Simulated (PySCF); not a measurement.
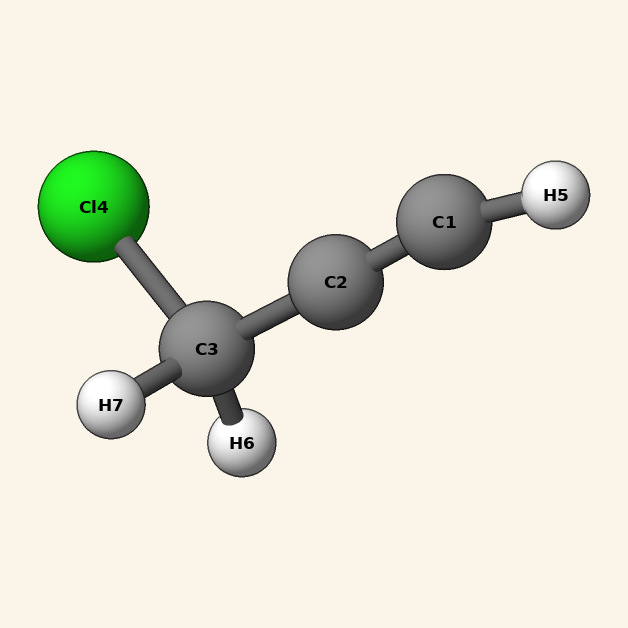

The questions are on isotropic NMR shieldings of the H atoms. Geometry: a frame of a GFN2-xTB molecular-dynamics simulation, not a minimum. Properties computed with GIAO PBE0/pcSseg-1 NMR shielding, non-relativistic, gas phase (PySCF 2.14.0).

Give the isotropic NMR shieldings of the H atoms atom by atom.

| atom | σ (ppm) |
| --- | --- |
| H5 | 28.35 |
| H6 | 27.91 |
| H7 | 25.35 |

Cost: the PBE0/pcSseg-1 NMR shielding run behind this (7 atoms in its input) needed 11 s on one thread (processor not recorded).
